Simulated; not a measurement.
## Single-point calculation of GdBi

- system: GdBi (P4/nmm, 4 atoms in the cell)
- method: DFT PBE+U, scalar-relativistic, plane waves, PAW, Ueff = 6 eV on Gd f, spin-polarised

The structure was built on a prototype by a generator; it need not be a known phase. It belongs to a series of runs on one base structure; here: coarse mesh, to find the state of the open shells. Figures and captions count atoms from 1; the log counts them from 0 in places.

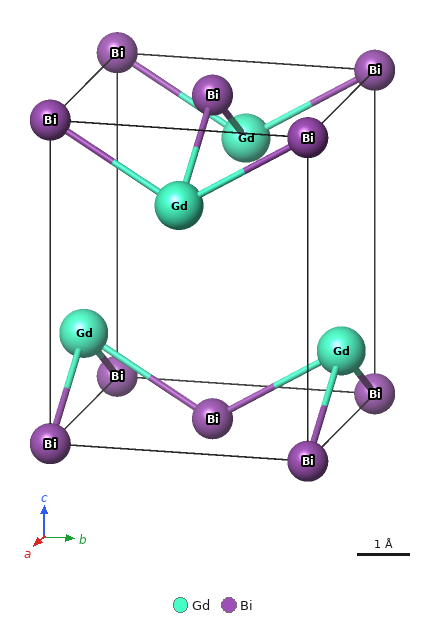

Figure 1. The input geometry (ball-and-stick view of the cell of the calculation, seen slightly off an axis). An atom can appear more than once, as a periodic image. Near neighbours in the periodic cell (some may lie outside the picture): Gd has 4 Bi at 3.00 Å; Bi has 4 Gd at 3.00 Å.

Input file:
```yaml
crystal:
  lattice:
    - [5.1466395643, 0.0, 0.0]
    - [0.0, 5.1466395643, 0.0]
    - [0.0, 0.0, 6.4851942508]
  atoms:
    - { symbol: Gd, position: [0.5, 0.0, 0.2368], spin: 7.0 }
    - { symbol: Gd, position: [0.0, 0.5, 0.7632], spin: 7.0 }
    - { symbol: Bi, position: [0.0, 0.0, 0.0] }
    - { symbol: Bi, position: [0.5, 0.5, 0.0] }
basis:
  ecutwfc: 420
  ecutrho_ratio: 4
kpoints:
  mp_grid: { grid: [3, 3, 2] }
hamiltonian:
  xc: pbe
  hubbard: { sites: [{ species: Gd, l: f, u_eff: 6.0 }] }
scf:
  occupations: { method: gaussian, width: 0.05 }
output:
  forces: true
  stress: true
  eigenvalues: true
  populations: true
  hubbard: { sites: [{ species: Gd, l: f }] }
magnetization:
  spin_polarized: true
```

Hardware: 2 threads of Arm Neoverse V2, 24 GiB of memory available, shared host.

Launch command:
```bash
dft run input.yaml --threads 2 --pin off --max-ram 2662MiB --backend cpu --events-out ev --progress --plain --runs-dir out
```

Output:
```
Gd: projections on atomic orbitals take those of the free atom [Kr 4d10] 4f7 5s2 5p6 5d1 6s2, of charge +0.00 (hamiltonian.pseudopotentials.projection_atoms); the dataset's partial waves leave at most 2.5e-4 of an orbital's norm unspanned inside its sphere
Bi: projections on atomic orbitals take those of the free atom [Xe 4f14] 5d10 6s2 6p3, of charge +0.00 (hamiltonian.pseudopotentials.projection_atoms); the dataset's partial waves leave at most 4.7e-5 of an orbital's norm unspanned inside its sphere
Engine: dft, aarch64-unknown-linux-gnu
Pseudopotentials: kind: paw
Pseudopotential: Gd, paw, valence charge 18, recommended cutoff 420 eV (normal), Gd.paw
Pseudopotential: Bi, paw, valence charge 15, recommended cutoff 420 eV (normal), Bi.paw
Functional definition: PBE
  parameter kappa = 0.804
  parameter beta = 0.06672455060314922
  exchange = pbe_x(kappa = kappa, mu = beta*pi^2/3)
  correlation = pbe_c(beta = beta)
Crystal: 4 atoms, lattice volume = 171.779 Å³
Basis set: ecut = 420 eV, 3349 PW (Γ), exchange–correlation on 72×72×90 points (8 copies of the dense FFT grid, shifted against one another)
Bands: 48, of which v1, the nominal top of the filled ones, is band 33 counted from 1 (32 counted from 0)
Symmetry: 16 space group operations
Space group: P4/nmm (ITA 129), of the structure as read, at distance tolerance 5.6e-5 Å
Magnetic group: BNS 129.411 (UNI 1071), of the structure as read, at distance tolerance 5.6e-5 Å
k-points: 6 of 18
Non-local potential: Gd, projectors of the file, l = 0: 3, l = 1: 2, l = 2: 2, l = 3: 3
Non-local potential: Bi, projectors of the file, l = 0: 2, l = 1: 2, l = 2: 2, l = 3: 2
PAW form: soft (Blöchl's): semilocal exchange-correlation on the pseudo side does not see the compensation charge
PAW one-centre angular grid: Gd, 590 points (default); XC on 64 Gauss nodes
PAW one-centre angular grid: Bi, 590 points (default); XC on 64 Gauss nodes
Initial density: superposition of atomic densities (chi_scale 0.1, normalization cell, long waves kept (reshape's long-wave potential 0.02 eV rms))
Starting moments: Σ|m| = 14 μB on 2 of 4 sites
Initial wavefunctions: pseudopotential atomic-orbital guess
Functional: x = pbe(κ = 0.804, μ = 0.2195149727645171), c = pbe(β = 0.06672455060314922)
SCF iter   1: F=—  HF=-43456.887535 eV  |F-HF|=—  |Δ(HF+E_count)|=         —  Δρ=2.66e-2 (↑2.66e-2 ↓2.00e-2)  dr2=4.05e0  dr2_m=3.57e-1  M=14.318 μB ∫|m|=14.568 μB  β_m=0.30  ethr=3.10e-3  ⟨swp⟩=6.4  Hψ=1997  notcnv=0
Mixer restart at iter 1: flushing history
preconditioner: auto → Kerker (q_TF=auto, 2.326 Å⁻¹)  [metal: Δε(μ)=0.005 eV  Ē_g=7.994 eV  σ=0.050 eV  W_gap=0.06  n_scr=36 (ndim 8)  ℏωp=15.5 eV  f_vac=0.053  D(μ)=8.40/eV (n_scr^D=82)]
spin=Collinear: Kerker preconditioning applied to the charge; magnetization (m = ρ↑ − ρ↓) channel mixes plain (no charge-response kernel on spin).
SCF iter   2: F=—  HF=-43456.192114 eV  |F-HF|=—  |Δ(HF+E_count)|=   6.95e-1  Δρ=1.78e-2 (↑1.72e-2 ↓1.78e-2)  dr2=1.78e0  dr2_m=2.38e-1  M=14.416 μB ∫|m|=14.684 μB  β_m=0.56  ethr=3.10e-3  ⟨swp⟩=3.4  Hψ=1122  notcnv=0  defer=32
SCF iter   3: F=—  HF=-43456.306552 eV  |F-HF|=—  |Δ(HF+E_count)|=   1.14e-1  Δρ=9.69e-3 (↑6.95e-3 ↓9.69e-3)  dr2=3.05e-1  dr2_m=7.95e-2  M=14.731 μB ∫|m|=14.958 μB  β_m=0.68  ethr=2.69e-3  ⟨swp⟩=3.4  Hψ=1080  notcnv=0  defer=32
SCF iter   4: F=—  HF=-43456.676283 eV  |F-HF|=—  |Δ(HF+E_count)|=   3.70e-1  Δρ=5.29e-3 (↑1.70e-3 ↓5.29e-3)  dr2=8.35e-2  dr2_m=9.01e-3  M=15.014 μB ∫|m|=15.206 μB  β_m=0.84  ethr=4.62e-4  ⟨swp⟩=3.5  Hψ=1226  notcnv=0  defer=30
SCF iter   5: F=—  HF=-43456.758557 eV  |F-HF|=—  |Δ(HF+E_count)|=   8.23e-2  Δρ=8.68e-4 (↑5.76e-4 ↓8.68e-4)  dr2=4.49e-3  dr2_m=2.64e-4  M=15.144 μB ∫|m|=15.320 μB  β_m=0.83  ethr=1.26e-4  ⟨swp⟩=2.9  Hψ=1264  notcnv=0  defer=29
SCF iter   6: F=—  HF=-43456.760858 eV  |F-HF|=—  |Δ(HF+E_count)|=   2.30e-3  Δρ=3.63e-4 (↑2.98e-4 ↓3.63e-4)  dr2=1.06e-3  dr2_m=5.04e-5  M=15.171 μB ∫|m|=15.347 μB  β_m=0.91  ethr=6.80e-6  ⟨swp⟩=2.3  Hψ=1066  notcnv=0  defer=26
SCF iter   7: F=—  HF=-43456.762329 eV  |F-HF|=—  |Δ(HF+E_count)|=   1.47e-3  Δρ=1.23e-4 (↑1.07e-4 ↓1.23e-4)  dr2=1.51e-4  dr2_m=2.68e-6  M=15.189 μB ∫|m|=15.367 μB  β_m=0.96  ethr=1.61e-6  ⟨swp⟩=2.1  Hψ=1022  notcnv=0  defer=26
SCF iter   8: F=—  HF=-43456.762512 eV  |F-HF|=—  |Δ(HF+E_count)|=   1.83e-4  Δρ=4.37e-5 (↑3.78e-5 ↓4.37e-5)  dr2=2.36e-5  dr2_m=2.00e-7  M=15.193 μB ∫|m|=15.371 μB  β_m=0.98  ethr=2.28e-7  ⟨swp⟩=2.2  Hψ=849  notcnv=0  defer=26
SCF iter   9: F=—  HF=-43456.762540 eV  |F-HF|=—  |Δ(HF+E_count)|=   2.80e-5  Δρ=2.08e-5 (↑1.48e-5 ↓2.08e-5)  dr2=3.70e-6  dr2_m=1.57e-7  M=15.194 μB ∫|m|=15.373 μB  β_m=0.99  ethr=3.58e-8  ⟨swp⟩=2.3  Hψ=802  notcnv=0  defer=26
SCF iter  10: F=—  HF=-43456.762545 eV  |F-HF|=—  |Δ(HF+E_count)|=   4.98e-6  Δρ=8.64e-6 (↑6.92e-6 ↓8.64e-6)  dr2=6.11e-7  dr2_m=3.06e-8  M=15.193 μB ∫|m|=15.372 μB  β_m=0.99  ethr=5.61e-9  ⟨swp⟩=2.2  Hψ=797  notcnv=0  defer=26
SCF iter  11: F=—  HF=-43456.762546 eV  |F-HF|=—  |Δ(HF+E_count)|=   7.29e-7  Δρ=4.56e-6 (↑2.63e-6 ↓4.56e-6)  dr2=1.16e-7  dr2_m=4.31e-9  M=15.193 μB ∫|m|=15.372 μB  β_m=1.00  ethr=9.25e-10  ⟨swp⟩=2.2  Hψ=868  notcnv=0  defer=26
SCF iter  12: F=-43456.762546 eV  HF=-43456.762546 eV  |F-HF|=1.68e-9  |Δ(HF+E_count)|=   4.23e-8  Δρ=1.22e-6 (↑1.22e-6 ↓1.02e-6)  dr2=8.67e-9  dr2_m=4.62e-10  M=15.193 μB ∫|m|=15.371 μB  ethr=1.52e-10  ⟨swp⟩=12.1  Hψ=2558  notcnv=0
SCF 1 converged in 12 iterations: F = -43456.762546 eV  dr2 = 8.67e-9
  greatest PAW one-centre occupation: 0.999 electrons in one spin orbital (limit 2), on the Gd atom at site 1 (counted from 0), in its partial waves of l = 0
```

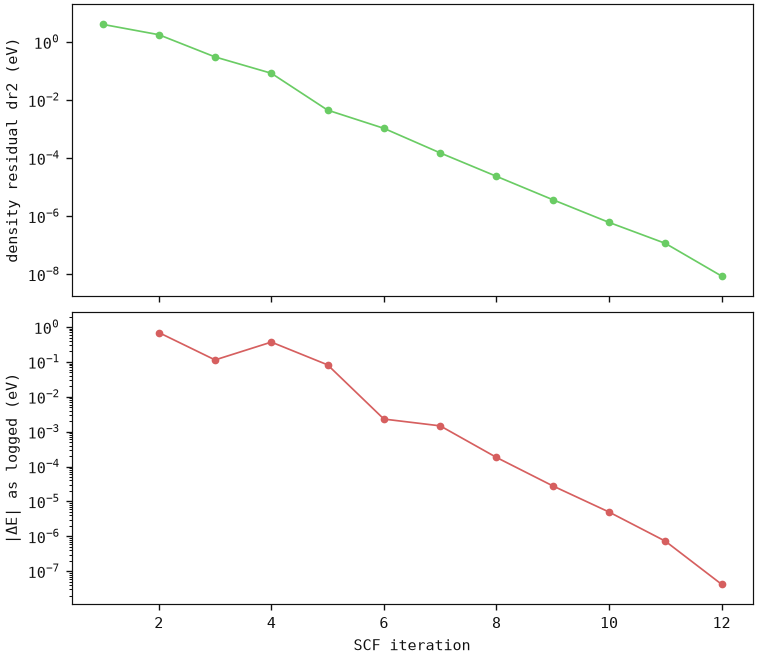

Figure 2. Convergence of the self-consistent field: density residual dr2 and size of the energy change against the SCF iteration. The residual falls at every step.

```
SCF converged after 12 iterations
Magnetization: 15.1928 μB (40.5964 up, 25.4036 down)
Absolute magnetization: 15.3737 μB (∫|ρ↑−ρ↓|, with the PAW one-centre terms)
Spin contamination: 0.0456 ħ² per cell (⟨S²⟩ above its minimum at these occupations)
Per-site moments (μB) at R_I (Å): [(7.221691346485107, 1.2361470000074433), (7.221691346485107, 1.2361470000074433), (-0.010650758232299587, 1.2361470000074433), (-0.010650758232299292, 1.2361470000074433)]
Free energy (F): -43456.762546 eV
Harris-Foulkes:  -43456.762546 eV  (|F-HF|=1.68e-9)
Internal energy: -43456.758370 eV  (E = F + TS)
E sigma→0 (E₀):  -43456.760458 eV
Entropy (-TS):   -0.004176 eV (-1.044 meV/atom)
Fermi energy:    8.553689 eV
--- Per-component energies (eV) ---
  E_band       = -537.821957
  E_kinetic    = 1421.168084
  E_local      = -9795.350520  (includes V_loc(G=0)·N_el)
  E_nonlocal   = 1686.886119
  E_hartree    = 3881.128638
  E_xc         = -770.620856
  E_vxc        = -796.754680  (∫ρ·V_xc dr)
  E_hubbard    = 0.148364  (on-site DFT+U / exact-exchange correction)
  E_vhub       = -41.824265  (the Hubbard potential's part of the band-sum identity)
  E_paw        = -34221.939538  (= ΣΔE_a)
  E_vpaw       = -774.206259  (= ΣTr[D̂ρ^β])
  E_aug_tail   = -0.000873  (compensation charges beyond the density's cutoff)
  E_ewald      = -5658.177788
  E_smearing   = -0.004176  (= −TS)
  E_closure    = -0.000000  (closes the sum)
  Σ components = -43456.762546   (vs F -43456.762546, Δ=0.00e0)
--- Forces (eV/Å), atoms counted from 1 ---
  atom   1  Gd     0.00000000     0.00000000     1.47232127
  atom   2  Gd     0.00000000     0.00000000    -1.47232127
  atom   3  Bi     0.00000000     0.00000000    -0.00000000
  atom   4  Bi     0.00000000     0.00000000    -0.00000000
  max |Σ_I F_I| component: 1.67e-16 eV/Å
--- Stress (GPa, compression-positive) ---
        5.456261       0.000000       0.000000
        0.000000       5.456261       0.000000
        0.000000       0.000000       1.986712
  P = ⅓ Tr σ = 4.2997 GPa (42.997 kbar)
--- Band table (eV; the first three rows and the last of 12) ---
  k-point 0 ↑: bands = ["-37.9540", "-37.9528", "-15.5070", "-15.4764", "-15.4119", "-15.4119", "-15.3835", "-15.3835", "-14.0889", "-14.0276", "-13.9658", "-13.9580", "-13.9247", "-13.9214", "-13.9214", "-13.9199", "-13.8953", "-13.8953", "-3.2502", "-1.6884", "-0.6708", "-0.6619", "-0.6619", "-0.6612", "-0.6612", "-0.6506", "-0.6402", "-0.6394", "-0.6320", "-0.6139", "-0.6139", "-0.6095", "-0.6095", "-0.4302", "4.9709", "5.0272", "5.0272", "6.3947", "7.0422", "8.3660", "8.3660", "9.0901", "9.3534", "9.5609", "9.8963", "9.9521", "9.9521", "10.1698"]
  k-point 1 ↑: bands = ["-37.9538", "-37.9530", "-15.5138", "-15.4696", "-15.4153", "-15.4153", "-15.3802", "-15.3802", "-14.0889", "-14.0276", "-13.9663", "-13.9582", "-13.9247", "-13.9211", "-13.9211", "-13.9199", "-13.8955", "-13.8955", "-3.2232", "-1.6834", "-0.6704", "-0.6613", "-0.6613", "-0.6608", "-0.6608", "-0.6463", "-0.6435", "-0.6417", "-0.6355", "-0.6147", "-0.6147", "-0.6093", "-0.6093", "-0.4210", "4.3808", "5.0105", "5.0105", "6.1281", "8.0369", "8.0369", "8.1879", "9.0494", "9.2924", "9.6291", "11.0082", "11.1819", "11.4321", "11.4321"]
  k-point 2 ↑: bands = ["-37.9536", "-37.9530", "-15.4877", "-15.4708", "-15.4071", "-15.3928", "-15.3902", "-15.3748", "-14.0459", "-14.0313", "-13.9816", "-13.9653", "-13.9635", "-13.9626", "-13.9338", "-13.9196", "-13.9092", "-13.9000", "-2.8261", "-2.0151", "-0.6687", "-0.6614", "-0.6611", "-0.6610", "-0.6590", "-0.6508", "-0.6493", "-0.6438", "-0.6301", "-0.6163", "-0.6109", "-0.6085", "-0.6081", "-0.5468", "5.4889", "5.5301", "5.7746", "6.3203", "6.7448", "6.9207", "8.0684", "8.6183", "9.2591", "9.3293", "9.4858", "10.3343", "10.6661", "11.0177"]
  k-point 5 ↓: bands = ["-34.7545", "-34.7542", "-14.1750", "-14.1516", "-14.1011", "-14.0665", "-14.0598", "-14.0404", "-14.0107", "-14.0013", "-13.9602", "-13.9355", "-13.0167", "-12.9648", "-12.9339", "-12.8824", "-12.8264", "-12.8232", "-2.3821", "-1.9425", "4.5748", "5.2672", "6.1489", "6.7835", "7.6766", "9.0146", "9.2981", "9.4157", "9.8614", "10.1341", "10.2071", "10.6024", "10.6200", "10.6278", "10.6368", "10.6447", "10.6519", "10.6656", "10.6670", "10.6826", "10.6940", "10.7027", "10.7034", "10.7086", "10.7870", "10.9071", "11.4411", "11.7855"]
Occupation matrices written to [file]
--- Löwdin populations: 4 sites ---
  site symbol       q [e]    m [muB]
     0     Gd     17.7307     7.6510
     1     Gd     17.7307     7.6510
     2     Bi     15.2012    -0.0755
     3     Bi     15.2012    -0.0755
  spilling = 0.002064 (of n_electrons = 66.000000)
--- Occupation matrices: 2 shells (run DFT+U table (all-electron-ortho-atomic); ε = 5.38e-4) ---
  Gd0 f_4F: site group C4v (4mm)
  Gd0 f_4F up     Tr n = 6.9977  λ = 0.999 1.000 1.000 1.000 1.000 1.000 1.000  [7× z3 0.14 E(0.57)]
  Gd0 f_4F dn     Tr n = 0.0225  λ = 0.001 0.002 0.002 0.002 0.004 0.004 0.008  [z3 1.00 A1(1.00) | 3× xyz 0.33 E(0.67) | 2× x(x2-3y2) 0.44 E(1.00) | z(x2-y2) 1.00 B1(1.00)]
  Gd1 f_4F: site group C4v (4mm)
  Gd1 f_4F up     Tr n = 6.9977  λ = 0.999 1.000 1.000 1.000 1.000 1.000 1.000  [7× z3 0.14 E(0.57)]
  Gd1 f_4F dn     Tr n = 0.0225  λ = 0.001 0.002 0.002 0.002 0.004 0.004 0.008  [z3 1.00 A1(1.00) | 3× xyz 0.33 E(0.67) | 2× x(x2-3y2) 0.44 E(1.00) | z(x2-y2) 1.00 B1(1.00)]
  Tr n, λ and their labels are of the run-group-symmetrised matrices; stabiliser: 16 of 32 elements of G0×{1,Θ} (closed), max defect 2.8e-15 at τ = 1.1e-4
```

File populations.tsv:
```
# site	symbol	l	j	q_up	q_dn
# orbitals = lowdin
# n_electrons = 66.000000
# spilling = 0.002064
# projection_atom_Gd: [Kr 4d10] 4f7 5s2 5p6 5d1 6s2
# projection_atom_Bi: [Xe 4f14] 5d10 6s2 6p3
0	Gd	0_5S	-	0.989396	0.991121
0	Gd	0_6S	-	0.384400	0.257124
0	Gd	1_5P	-	2.987266	2.981784
0	Gd	2_5D	-	1.331415	0.783801
0	Gd	3_4F	-	6.998366	0.026031
1	Gd	0_5S	-	0.989396	0.991121
1	Gd	0_6S	-	0.384400	0.257124
1	Gd	1_5P	-	2.987266	2.981784
1	Gd	2_5D	-	1.331415	0.783801
1	Gd	3_4F	-	6.998366	0.026031
2	Bi	0_6S	-	0.845481	0.853316
2	Bi	1_6P	-	1.722892	1.791522
2	Bi	2_5D	-	4.994488	4.993474
3	Bi	0_6S	-	0.845481	0.853316
3	Bi	1_6P	-	1.722892	1.791522
3	Bi	2_5D	-	4.994488	4.993474
```

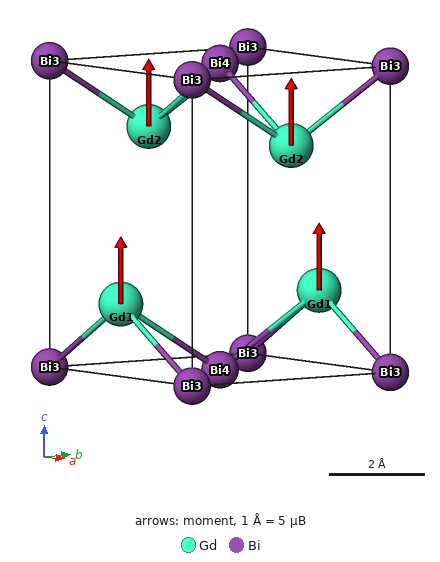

Figure 3. Magnetic moments of the sites as red arrows (ball-and-stick view of the cell of the calculation, seen at an oblique angle; atoms are numbered from 1 in the order of the input); small moments hardly show. The run is collinear, so the axis drawn is arbitrary. Site moments: Gd1, Gd2 (7.22 μB). They are counted near the atoms and needn't add up to the moment of the cell.

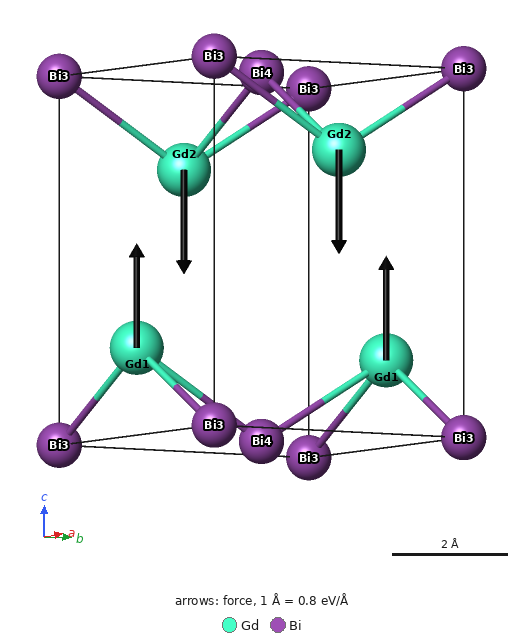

Figure 4. Forces on the atoms as black arrows (ball-and-stick view of the cell of the calculation, seen at an oblique angle; atoms are numbered from 1 in the order of the input). The largest act on Gd1, Gd2 (1.47 eV/Å). 

Results in brief:

```csv
quantity,value
outcome,converged
space group (tolerance 0.01 Å),P4/nmm (129)
electrons treated,66
free energy,−43456.7625 eV
Fermi energy,8.554 eV
gap on the k-point mesh,none (metallic)
net moment of the cell,15.19 μB
integrated absolute moment,15.37 μB
pressure,4.30 GPa
largest force (length of the vector),1.472 eV/Å
wall time,6.5 s (CPU time 12 s)
peak memory,0.52 GiB
```

Remarks:

The k-point mesh is coarse (a preliminary or cheap run), so energies and forces are approximate. DFT+U on an f shell has many self-consistent states, and spin–orbit coupling is left out here.
